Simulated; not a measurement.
# Geometry relaxation, with input and output: Ga6N7H24 (charge +1) (part 2 of 2)

Ga6N7H24 (Ga6N7 zinc blende off disc), charge +1; RKS PBE-D4/def2-SVP. The geometry: GFN2-xTB start.

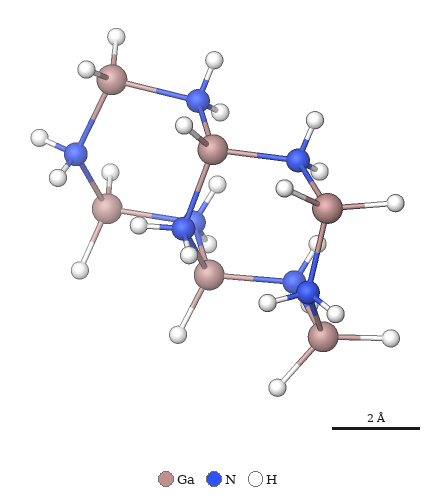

**Figure 1.** The geometry at step 5 of the log (ball-and-stick view, seen at a tilt).

**Trajectory as extended XYZ (Å, eV, eV/Å), 3 of the 10 frames kept, from step=1 to step=10**
```
37
Properties=species:S:1:pos:R:3:forces:R:3 step=1 energy=-324984.11195
Ga   -3.7235    1.0610    0.0943    0.1782   0.1013  -0.1172
Ga    1.0626   -3.7216    0.0908    0.0683   0.1673  -0.1269
Ga   -1.3040   -1.2990    0.2441    0.2954   0.2650  -0.4178
Ga    1.3007    1.2969    0.2515   -0.2934  -0.2680  -0.4329
Ga   -1.0671    3.7257    0.0760   -0.0611  -0.1697  -0.1026
Ga    3.7276   -1.0666    0.0857   -0.1785  -0.0781  -0.1336
N    -2.4573   -0.2220   -0.9353    0.0539   0.2170   0.4294
N    -2.5993    2.6032    0.8097    0.1980  -0.2122  -0.2427
N    -0.2288   -2.4566   -0.9352    0.2386   0.0463   0.4340
N     2.6016   -2.6000    0.8128   -0.1960   0.2031  -0.2474
N     0.2304    2.4548   -0.9321   -0.2326  -0.0448   0.4306
N     2.4574    0.2250   -0.9306   -0.0512  -0.2258   0.4317
N    -0.0028   -0.0015    1.0811    0.0000  -0.0073  -0.5403
H    -4.6240    1.6031   -1.0326   -0.2539   0.2673  -0.3298
H    -4.1696    0.2509    1.3329   -0.0357  -0.2645   0.3669
H     1.6062   -4.6198   -1.0390    0.2617  -0.2357  -0.3190
H     0.2506   -4.1738    1.3266   -0.2589  -0.0372   0.3625
H    -2.0403   -2.0394    1.3531   -0.3254  -0.3215   0.3582
H     2.0321    2.0354    1.3648    0.3275   0.3221   0.3627
H    -1.6157    4.6064   -1.0637   -0.2681   0.2397  -0.3385
H    -0.2585    4.2008    1.3062    0.2539   0.0386   0.3555
H     4.6139   -1.6120   -1.0519    0.2403  -0.2676  -0.3248
H     4.1909   -0.2577    1.3181    0.0456   0.2667   0.3732
H    -3.1392   -0.8519   -1.3744   -0.1352  -0.1535  -0.1302
H    -2.0109    0.2594   -1.7214    0.1211   0.0713  -0.1601
H    -3.3266    3.3293    0.8528   -0.1998   0.1976   0.0610
H    -2.4000    2.4130    1.7994   -0.0020  -0.0013   0.1787
H    -0.8588   -3.1430   -1.3673   -0.1573  -0.1334  -0.1260
H     0.2497   -2.0162   -1.7266    0.0639   0.1271  -0.1589
H     2.4097   -2.4048    1.8030    0.0021  -0.0040   0.1742
H     3.3272   -3.3280    0.8529    0.1960  -0.1992   0.0675
H    -0.2439    2.0123   -1.7249   -0.0594  -0.1256  -0.1606
H     0.8653    3.1378   -1.3625    0.1535   0.1345  -0.1293
H     2.0122   -0.2525   -1.7199   -0.1259  -0.0676  -0.1568
H     3.1384    0.8581   -1.3668    0.1371   0.1561  -0.1248
H    -0.5751    0.5691    1.7159   -0.0560   0.0612   0.2144
H     0.5691   -0.5758    1.7127    0.0551  -0.0651   0.2195
37
Properties=species:S:1:pos:R:3:forces:R:3 step=5 energy=-324984.31187
Ga   -3.7429    1.1498    0.0572    0.0321   0.0211   0.0131
Ga    1.1491   -3.7448    0.0488    0.0230   0.0313   0.0147
Ga   -1.2702   -1.2700    0.2519    0.0037   0.0059  -0.0289
Ga    1.2650    1.2654    0.2622   -0.0049  -0.0066  -0.0281
Ga   -1.1540    3.7486    0.0311   -0.0225  -0.0304   0.0151
Ga    3.7466   -1.1536    0.0447   -0.0308  -0.0228   0.0147
N    -2.3683   -0.0907   -0.9031   -0.0074  -0.0419   0.0140
N    -2.6299    2.6383    0.8908    0.0086  -0.0039   0.0112
N    -0.0923   -2.3670   -0.9055   -0.0413  -0.0070   0.0127
N     2.6338   -2.6340    0.8927   -0.0063   0.0065   0.0117
N     0.0972    2.3657   -0.9021    0.0406   0.0080   0.0108
N     2.3677    0.0950   -0.8975    0.0072   0.0425   0.0133
N    -0.0044   -0.0042    1.1721    0.0001  -0.0002  -0.0128
H    -4.5514    1.8051   -1.1193   -0.0090   0.0102   0.0000
H    -4.2423    0.2279    1.2348    0.0060   0.0239  -0.0067
H     1.8089   -4.5444   -1.1313    0.0096  -0.0082   0.0002
H     0.2259   -4.2539    1.2214    0.0247   0.0068  -0.0083
H    -2.1224   -2.1231    1.2407    0.0052   0.0046   0.0014
H     2.1111    2.1139    1.2602   -0.0043  -0.0039   0.0025
H    -1.8199    4.5245   -1.1616   -0.0095   0.0071   0.0010
H    -0.2343    4.2834    1.1949   -0.0257  -0.0073  -0.0089
H     4.5344   -1.8151   -1.1426    0.0080  -0.0097   0.0006
H     4.2687   -0.2343    1.2145   -0.0066  -0.0250  -0.0078
H    -3.0124   -0.7103   -1.4231    0.0038  -0.0006  -0.0058
H    -1.8648    0.4090   -1.6491   -0.0011   0.0021   0.0044
H    -3.3559    3.3631    1.0346    0.0124  -0.0124   0.0027
H    -2.3688    2.3884    1.8575   -0.0066   0.0063  -0.0200
H    -0.7131   -3.0100   -1.4257   -0.0003   0.0046  -0.0061
H     0.4062   -1.8622   -1.6512    0.0016  -0.0021   0.0039
H     2.3798   -2.3778    1.8597    0.0064  -0.0064  -0.0202
H     3.3585   -3.3603    1.0361   -0.0126   0.0120   0.0026
H    -0.3936    1.8604   -1.6527   -0.0014   0.0014   0.0039
H     0.7243    3.0070   -1.4168    0.0001  -0.0044  -0.0049
H     1.8644   -0.3980   -1.6480    0.0009  -0.0020   0.0034
H     3.0105    0.7205   -1.4123   -0.0037   0.0008  -0.0056
H    -0.5755    0.5632    1.8185   -0.0093   0.0100   0.0030
H     0.5642   -0.5752    1.8177    0.0094  -0.0098   0.0034
37
Properties=species:S:1:pos:R:3:forces:R:3 step=10 energy=-324984.31751
Ga   -3.7343    1.1647    0.0573    0.0034   0.0000  -0.0016
Ga    1.1651   -3.7354    0.0338    0.0003   0.0026  -0.0022
Ga   -1.2781   -1.2785    0.2396    0.0004   0.0007   0.0013
Ga    1.2722    1.2732    0.2537   -0.0007  -0.0009   0.0013
Ga   -1.1735    3.7386    0.0117   -0.0004  -0.0023  -0.0021
Ga    3.7379   -1.1723    0.0402   -0.0032   0.0001  -0.0017
N    -2.3886   -0.1066   -0.9062   -0.0044   0.0000  -0.0030
N    -2.5732    2.5865    0.9330   -0.0096   0.0110   0.0158
N    -0.1080   -2.3813   -0.9156    0.0000  -0.0038  -0.0026
N     2.5773   -2.5821    0.9351    0.0099  -0.0106   0.0160
N     0.1156    2.3812   -0.9103   -0.0001   0.0036  -0.0023
N     2.3893    0.1137   -0.8986    0.0043  -0.0001  -0.0031
N    -0.0054   -0.0050    1.1428    0.0004   0.0004  -0.0024
H    -4.4973    1.8821   -1.1140    0.0002  -0.0008   0.0029
H    -4.2896    0.2459    1.2101    0.0007   0.0021  -0.0011
H     1.8919   -4.4769   -1.1456   -0.0007   0.0011   0.0028
H     0.2429   -4.3125    1.1731    0.0026   0.0004  -0.0025
H    -2.1123   -2.1196    1.2542    0.0012   0.0009  -0.0020
H     2.0987    2.1078    1.2802   -0.0013  -0.0011  -0.0018
H    -1.9074    4.4479   -1.1834    0.0007  -0.0016   0.0029
H    -0.2586    4.3490    1.1393   -0.0031  -0.0002  -0.0029
H     4.4712   -1.8969   -1.1459   -0.0005   0.0007   0.0029
H     4.3242   -0.2598    1.1823   -0.0005  -0.0026  -0.0014
H    -3.0428   -0.7240   -1.4162    0.0017   0.0005   0.0007
H    -1.8896    0.3873   -1.6593    0.0005  -0.0009   0.0022
H    -3.2874    3.3010    1.1638    0.0116  -0.0111  -0.0027
H    -2.2547    2.2872    1.8675   -0.0038   0.0039  -0.0124
H    -0.7267   -3.0319   -1.4286    0.0001   0.0016   0.0006
H     0.3835   -1.8768   -1.6666   -0.0011   0.0009   0.0020
H     2.2678   -2.2737    1.8697    0.0038  -0.0039  -0.0124
H     3.2898   -3.2982    1.1658   -0.0116   0.0113  -0.0026
H    -0.3632    1.8770   -1.6697    0.0016  -0.0009   0.0019
H     0.7428    3.0318   -1.4130   -0.0001  -0.0015   0.0008
H     1.8915   -0.3684   -1.6603   -0.0005   0.0014   0.0023
H     3.0437    0.7392   -1.3984   -0.0018  -0.0006   0.0011
H    -0.5771    0.5618    1.7893   -0.0006  -0.0001   0.0026
H     0.5622   -0.5758    1.7894    0.0004  -0.0001   0.0026
```

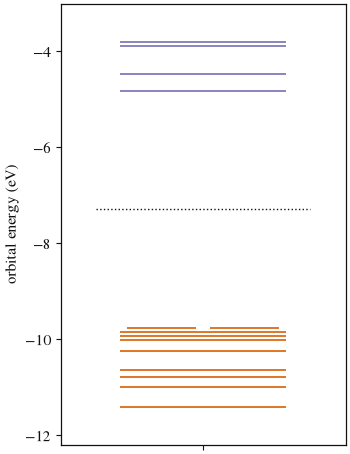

**Figure 2.** Orbital energies near the frontier; the dotted line parts filled from empty levels, and levels within 0.02 eV of each other stand side by side. Highest filled −9.76 eV, lowest empty −4.83 eV, 4.93 eV apart.

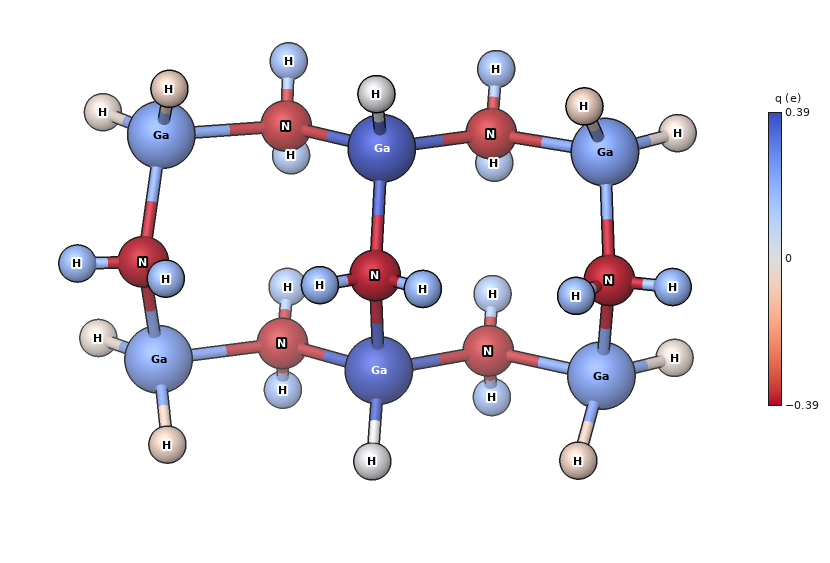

**Figure 3.** Mulliken charges, as the colour of each atom (ball-and-stick view, seen at a tilt). By element: Ga +0.24 to +0.37, N −0.38 to −0.36 and H −0.06 to +0.18 e.

This output came from the following input.

**Input**
```yaml
crystal:
  periodic: [false, false, false]
  atoms:
    - {symbol: Ga, position_ang: [-3.723500, 1.060980, 0.094330]}
    - {symbol: Ga, position_ang: [1.062620, -3.721550, 0.090820]}
    - {symbol: Ga, position_ang: [-1.303990, -1.298980, 0.244080]}
    - {symbol: Ga, position_ang: [1.300670, 1.296870, 0.251520]}
    - {symbol: Ga, position_ang: [-1.067090, 3.725710, 0.076030]}
    - {symbol: Ga, position_ang: [3.727630, -1.066560, 0.085710]}
    - {symbol: N, position_ang: [-2.457300, -0.221990, -0.935300]}
    - {symbol: N, position_ang: [-2.599350, 2.603210, 0.809710]}
    - {symbol: N, position_ang: [-0.228760, -2.456620, -0.935150]}
    - {symbol: N, position_ang: [2.601560, -2.600040, 0.812770]}
    - {symbol: N, position_ang: [0.230430, 2.454780, -0.932100]}
    - {symbol: N, position_ang: [2.457400, 0.225020, -0.930640]}
    - {symbol: N, position_ang: [-0.002840, -0.001510, 1.081130]}
    - {symbol: H, position_ang: [-4.624040, 1.603090, -1.032610]}
    - {symbol: H, position_ang: [-4.169610, 0.250890, 1.332900]}
    - {symbol: H, position_ang: [1.606190, -4.619840, -1.038990]}
    - {symbol: H, position_ang: [0.250560, -4.173800, 1.326560]}
    - {symbol: H, position_ang: [-2.040330, -2.039450, 1.353090]}
    - {symbol: H, position_ang: [2.032110, 2.035420, 1.364800]}
    - {symbol: H, position_ang: [-1.615700, 4.606360, -1.063690]}
    - {symbol: H, position_ang: [-0.258510, 4.200840, 1.306190]}
    - {symbol: H, position_ang: [4.613910, -1.611970, -1.051890]}
    - {symbol: H, position_ang: [4.190860, -0.257680, 1.318140]}
    - {symbol: H, position_ang: [-3.139230, -0.851940, -1.374430]}
    - {symbol: H, position_ang: [-2.010870, 0.259420, -1.721400]}
    - {symbol: H, position_ang: [-3.326550, 3.329320, 0.852750]}
    - {symbol: H, position_ang: [-2.400050, 2.413040, 1.799360]}
    - {symbol: H, position_ang: [-0.858780, -3.143000, -1.367340]}
    - {symbol: H, position_ang: [0.249700, -2.016250, -1.726580]}
    - {symbol: H, position_ang: [2.409650, -2.404810, 1.802980]}
    - {symbol: H, position_ang: [3.327160, -3.327990, 0.852910]}
    - {symbol: H, position_ang: [-0.243890, 2.012320, -1.724890]}
    - {symbol: H, position_ang: [0.865300, 3.137830, -1.362550]}
    - {symbol: H, position_ang: [2.012200, -0.252540, -1.719920]}
    - {symbol: H, position_ang: [3.138370, 0.858090, -1.366830]}
    - {symbol: H, position_ang: [-0.575060, 0.569100, 1.715860]}
    - {symbol: H, position_ang: [0.569130, -0.575780, 1.712680]}
basis:
  gaussian: {orbitals: def2-SVP, fitting: {mean_field: def2-universal-jkfit}}
total_charge: 1
hamiltonian: {xc: pbe, dispersion: d4}
scf: {lower_state_search: "off"}
output: {orbitals: {seedname: orbitals}}
relax: {f_tol: 0.03, max_steps: 70}
```

Launched with:
```bash
dft run in.yaml --threads 2 --pin off --events-out ev --progress --plain --max-ram 20480MiB --backend cuda --devices 0, --max-vram 18GiB
```

**Key numbers**

```json
{"quantity": "outcome", "value": "converged"}
{"quantity": "total energy", "value": "−324984.3176 eV"}
{"quantity": "mean-field energy", "value": "−324982.7551 eV"}
{"quantity": "dispersion energy", "value": "−1.5625 eV"}
{"quantity": "HOMO", "value": "−9.76 eV"}
{"quantity": "LUMO", "value": "−4.83 eV"}
{"quantity": "largest force (length of the vector) at the end", "value": "0.022 eV/Å"}
{"quantity": "hardware", "value": "2 CPU threads and a GPU, shared host"}
{"quantity": "wall time", "value": "23 s (CPU time 37 s)"}
{"quantity": "peak memory", "value": "0.91 GiB"}
```

Hardware used: one NVIDIA H100 GPU, with 2 threads of AMD EPYC 7R13. The machine and GPU were shared, and the program was a development build.
